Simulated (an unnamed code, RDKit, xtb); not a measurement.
# C3H5FO2Se: which of the isomers drawn lies lowest?, part 2 of 2

A sample of isomers of C3H5FO2Se is drawn. Aim: find which of them has the lowest free energy at 298.15 K, then its properties. The sample is small against all isomers, and the most stable one of this formula need not be in it.

xtb, the unnamed code and PySCF; isolated molecules. The steps go on from the part before.

**10. c918c at MP2/def2-TZVPP**

input.yaml

```yaml
basis:
  gaussian:
    orbitals: def2-TZVPP
crystal:
  periodic: [false, false, false]
  atoms:
    - {symbol: C, position_ang: [-0.618893, -0.407526, 1.620494]}
    - {symbol: C, position_ang: [0.187112, 0.864675, 1.593492]}
    - {symbol: C, position_ang: [0.559680, 1.334785, -1.278540]}
    - {symbol: F, position_ang: [1.915296, 1.464899, -1.118208]}
    - {symbol: O, position_ang: [-1.436810, -0.699683, 2.454322]}
    - {symbol: O, position_ang: [-0.326601, -1.213605, 0.572380]}
    - {symbol: Se, position_ang: [-0.437433, 2.136178, 0.205542]}
    - {symbol: H, position_ang: [-0.904158, -1.992819, 0.650202]}
    - {symbol: H, position_ang: [0.077248, 1.377394, 2.555894]}
    - {symbol: H, position_ang: [1.248275, 0.672508, 1.385150]}
    - {symbol: H, position_ang: [0.233689, 1.869257, -2.185448]}
    - {symbol: H, position_ang: [0.305372, 0.267194, -1.339578]}
correlation:
  method: mp2
  frozen_orbitals: {O: 1, Se: 9, C: 1, H: 0, F: 1}
```

The run is started by

```console
$ dft run input.yaml --threads 2 --pin off --max-ram 5220MiB --events-out events.jsonl --progress --plain --runs-dir runs
```

The log of the run:

```text
Warning: RAYON_NUM_THREADS=2 ignored (pool sized by the plan → 2); use --threads N
Functional definition: HF
  name "HF"
  exchange = exact_x
  correlation = 0
1920 factors; integrals over basis functions are off by at most 1.2e-3 eV
mean field evaluation 1: about -75252.7273 eV, gradient 4.8e1 eV
mean field evaluation 2: about -75253.1060 eV, gradient 4.9e1 eV
mean field evaluation 4: about -75257.9211 eV, gradient 5.3e0 eV
mean field evaluation 8: about -75258.0307 eV, gradient 6.1e-1 eV
mean field evaluation 16: about -75258.0331 eV, gradient 5.4e-6 eV
mean field -75258.03313168 eV, -2765.6817058623 hartree, gradient 5.4e-6 eV, S^2 0.000000; 0 other end points of the search recorded, 0 dependent functions left out
15 core orbitals not correlated: weight in the atoms' cores, before any rotation towards them, 1.000 or more for the frozen orbitals, at most 0.000 for the correlated occupied ones
reference -75258.03313168 eV, -2765.6817058623 hartree; 26, 26 occupied and 263, 263 virtual orbitals, 1920 factors
second order -40.32331011 eV of doubles, -0.00000000 eV of singles
Total energy: -75298.35644179 eV, -2767.1635601767 hartree
```

Wall time 16 s (2 threads of Intel Xeon at 2.70GHz, shared host); peak memory 1 GiB.

**11. c336c at CCSD(T)/def2-SVP**

input.yaml

```yaml
crystal:
  periodic: [false, false, false]
  atoms:
    - {symbol: C, position_ang: [-0.479984, 0.295118, -0.878942]}
    - {symbol: C, position_ang: [2.343823, 0.835368, -0.286921]}
    - {symbol: C, position_ang: [2.121194, 2.294451, -0.645983]}
    - {symbol: F, position_ang: [1.996799, 0.633033, 1.017366]}
    - {symbol: O, position_ang: [1.261375, 2.992566, -0.175288]}
    - {symbol: O, position_ang: [2.992359, 2.698763, -1.586490]}
    - {symbol: Se, position_ang: [1.283040, -0.316790, -1.494382]}
    - {symbol: H, position_ang: [-0.648529, 1.345225, -1.148379]}
    - {symbol: H, position_ang: [-1.217292, -0.348765, -1.377645]}
    - {symbol: H, position_ang: [-0.542625, 0.165268, 0.208363]}
    - {symbol: H, position_ang: [3.393847, 0.550511, -0.455103]}
    - {symbol: H, position_ang: [2.757709, 3.613750, -1.819788]}
basis:
  gaussian:
    orbitals: def2-SVP
correlation:
  method: ccsd_t
  frozen_orbitals: {O: 1, Se: 9, C: 1, H: 0, F: 1}
```

The run is started by

```console
$ dft run input.yaml --threads 2 --pin off --max-ram 5220MiB --events-out events.jsonl --progress --plain --runs-dir runs
```

The log of the run, cut to the lines that bear on the results:

```text
Warning: RAYON_NUM_THREADS=2 ignored (pool sized by the plan → 2); use --threads N
Functional definition: HF
  name "HF"
[...]
1394 factors; integrals over basis functions are off by at most 1.2e-3 eV
[...]
mean field -75237.76483561 eV, -2764.9368597199 hartree, gradient 8.5e-7 eV, S^2 0.000000; 0 other end points of the search recorded, 0 dependent functions left out
15 core orbitals not correlated: weight in the atoms' cores, before any rotation towards them, 1.000 or more for the frozen orbitals, at most 0.000 for the correlated occupied ones
reference -75237.76483561 eV, -2764.9368597199 hartree; 26, 26 occupied and 100, 100 virtual orbitals, 1394 factors
second order -32.38997224 eV of doubles, -0.00000000 eV of singles
cycle   1  -32.30610592 eV  change    8.4e-2 eV  update   1.4e-1
[...]
cycle   9  -33.32110707 eV  change   -3.6e-5 eV  update   3.7e-5
perturbative correction -0.98267672 eV, -0.0361127034 hartree
Total energy: -75272.06861940 eV, -2766.1975005225 hartree
```

It took 55 s on 2 threads of Intel Xeon at 2.70GHz, shared host; peak memory 1.2 GiB.

**12. Free energies and the winner**

Energies in kcal/mol from c918c; G adds the thermal terms to the CCSD(T)/def2-SVP + MP2/def2-TZVPP - MP2/def2-SVP energy. The columns left of the relaxed level are at the tight-binding geometries.

| label | SMILES | spin | GFN2-xTB | HF/STO-3G | r2SCAN-D4/def2-SVP | B3LYP/def2-SVP | HF/def2-SVP | MP2/def2-SVP | CCSD(T)/def2-SVP + MP2/def2-TZVPP - MP2/def2-SVP | G | share at equilibrium | T1 |
| --- | --- | --- | --- | --- | --- | --- | --- | --- | --- | --- | --- | --- |
| c918c | O=C(O)C[Se]CF | singlet | 0.0 | 0.0 | 0.0 | 0.0 | 0.0 | 0.0 | 0.0 | 0.0 | 80.2 % | 0.013 |
| c336c | C[Se][C@H](F)C(=O)O | singlet | 1.0 | 2.4 | 0.1 | 0.7 | 1.7 | 0.5 | 1.2 | 0.8 | 19.8 % | 0.013 |
| c070b | O=COC[Se]CF | singlet | 6.4 | 10.7 | 19.2 | 13.6 | 15.2 | 16.2 | 14.8 | 15.1 | < 0.1 % | 0.013 |

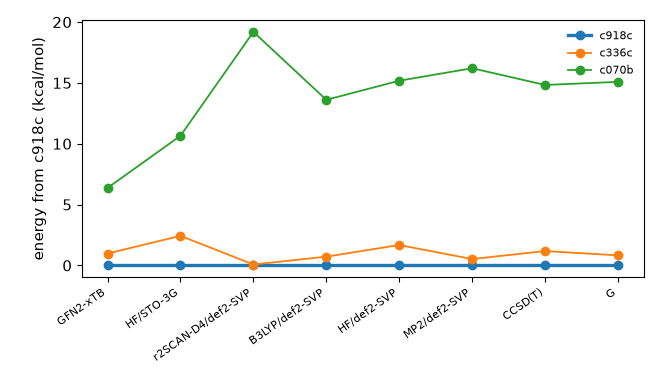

The finalists at each level, measured from c918c.

Lowest found: c918c, `O=C(O)C[Se]CF`, a singlet. Bond lengths: C1–C2 1.506 Å, C3–F4 1.371 Å, C1–O5 1.204 Å, C1–O6 1.354 Å, C2–Se7 1.983 Å, C3–Se7 1.959 Å, O6–H8 0.973 Å, C2–H9 1.096 Å, C2–H10 1.098 Å, C3–H11 1.102 Å, C3–H12 1.099 Å. Some angles: C1–C2–Se7 112.7°, C2–C1–O5 125.5°, C2–C1–O6 111.9°, O5–C1–O6 122.6°, F4–C3–Se7 112.1°, C2–Se7–C3 96.2°, C1–C2–H9 109.0°, C1–C2–H10 111.9°, Se7–C2–H9 106.4°, Se7–C2–H10 106.5°.

```xyz
12

C    -0.6189   -0.4075    1.6205
C     0.1871    0.8647    1.5935
C     0.5597    1.3348   -1.2785
F     1.9153    1.4649   -1.1182
O    -1.4368   -0.6997    2.4543
O    -0.3266   -1.2136    0.5724
Se   -0.4374    2.1362    0.2055
H    -0.9042   -1.9928    0.6502
H     0.0772    1.3774    2.5559
H     1.2483    0.6725    1.3852
H     0.2337    1.8693   -2.1854
H     0.3054    0.2672   -1.3396
```

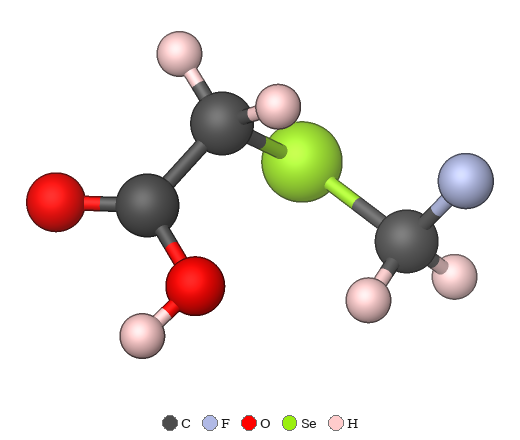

The lowest structure found, seen from a chosen angle (carbon dark grey, fluorine light blue, oxygen red, selenium green, hydrogen pink).

**13. Summary of results**

What follows sums up all 2 parts.

| quantity | value |
| --- | --- |
| lowest structure found | O=C(O)C[Se]CF, singlet |
| next finalist | C[Se][C@H](F)C(=O)O, singlet, 0.8 kcal/mol higher in G |
| share at equilibrium, among the finalists | 80.2 % |
| funnel | 21 starts, 19 minima at GFN2-xTB, 10 screening runs, 4 relaxed, 3 ranked |

What this shows: The search ends on `O=C(O)C[Se]CF`. Its margin of 0.8 kcal/mol is inside the likely error of CCSD(T)/def2-SVP + MP2/def2-TZVPP - MP2/def2-SVP with harmonic terms (about 1.5 kcal/mol), so the order of the first two is not settled. r2SCAN-D4/def2-SVP, B3LYP/def2-SVP, HF/def2-SVP and MP2/def2-SVP already put its bonding pattern lowest among the structures in one piece; GFN2-xTB favours the singlet FC1OC[Se]CO1 (c919b, not a finalist); HF/STO-3G favours the singlet FC1OC[Se]CO1 (c919a, not a finalist). 4 minima inside the window were never screened. Lowest found is not proven lowest: the search is finite, and each finalist counts with one conformer. Only 6 drawn patterns were tried, so whole families of isomers are missing, and the result ranks this sample alone.
